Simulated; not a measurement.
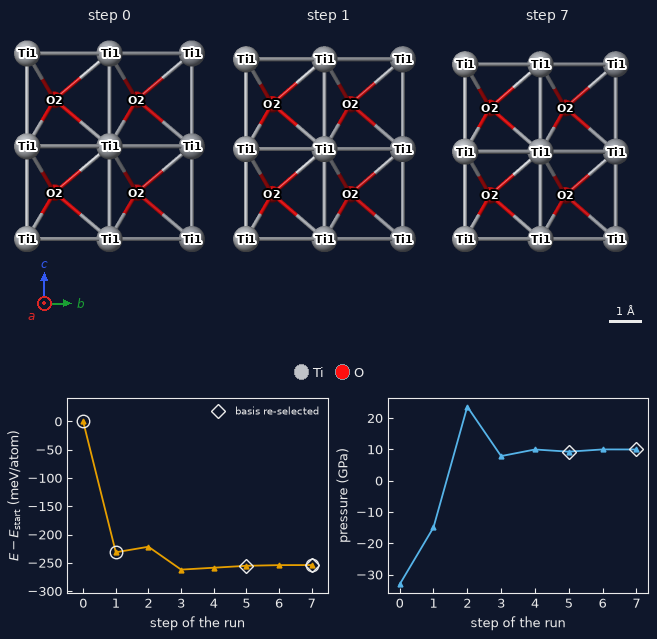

Frames of a relaxation of crystalline TiO (a generated structure, set up in P-6m2), marked on the history of the run. The picture is a ball-and-stick view of the cell of the calculation, repeated 1 × 2 × 2 with one cell outlined, seen along the a axis.

The run lets cell and atoms move.

Theory: Kohn-Sham DFT of a periodic cell, PBEsol, built-in PAW.

Input
```yaml
crystal:
  lattice:
    - [3.00943415, 0.0, 0.0]
    - [-1.50471708, 2.60624643, 0.0]
    - [0.0, 0.0, 2.93705863]
  atoms:
    - { symbol: Ti, position: [0.0, 0.0, 0.0] }
    - { symbol: O, position: [0.6666666667, 0.3333333333, 0.5] }
hamiltonian:
  xc: pbesol
  pseudopotentials: { kind: paw }
kpoints:
  mp_grid: { grid: [10, 10, 9] }
scf:
  occupations: { method: fermi_dirac, width: 0.05 }
output:
  forces: true
  stress: true
  eigenvalues: true
relax:
  f_tol: 0.01
  max_steps: 40
  cell: { stress_tol: 0.05, p_target: 10.0 }
```

Run as
```bash
dft run input.yaml --threads 2 --pin off --max-ram 5632MiB --backend cpu --events-out ev --progress --plain --runs-dir out
```

Question: What happens along the run?

Answer: The atoms keep their places relative to the cell (all moves are under 0.005 Å). The drawn cell changes as follows: a = b 3.009 → 2.753 Å (−8.5 %), c 2.937 → 2.766 Å (−5.8 %); the volume changes by −21.2 %. Near-neighbour distances that change, for instance: Ti1–Ti1 3.009 → 2.753 Å, Ti1–Ti1 (another image) 2.937 → 2.766 Å, Ti1–O2 2.275 → 2.107 Å. The space group stays P-6m2 (No. 187). The energy falls by 254 meV per atom in 5 accepted moves (7 points after the start). With the target pressure of 10 GPa, the enthalpy E + pV changes by −406 meV per atom. All forces vanish by symmetry, so only the cell relaxes. The pressure goes from −33.10 to 9.99 GPa. The SCF was repeated twice at an unchanged geometry on a basis and grid sized afresh for the cell, which shifted the energy by 3.4 meV per atom at most. From step 0 to 1: volume −12.3 %, energy −231 meV per atom. From step 1 to 7: volume −10.1 %, energy −22.6 meV per atom.

| step | E − E(0), meV/atom | pressure, GPa | volume, Å³/atom | note |
| --- | --- | --- | --- | --- |
| 0 | 0.00 | -33.10 | 11.518 |  |
| 1 | -231.25 | -14.92 | 10.097 |  |
| 2 | -221.45 | 23.67 | 8.723 |  |
| 3 | -261.90 | 7.87 | 9.165 |  |
| 4 | -258.54 | 9.99 | 9.099 |  |
| 5 | -255.16 | 9.29 | 9.099 | same geometry, new basis |
| 6 | -253.95 | 10.01 | 9.077 |  |
| 7 | -253.85 | 9.99 | 9.077 | same geometry, new basis |

Cost: the PBEsol cell relaxation behind this (2 atoms in its input) took 11 s of wall time on 2 threads of Arm Neoverse V1, with a peak memory of 0.33 GiB. The host was shared with other jobs. The program was a development build.
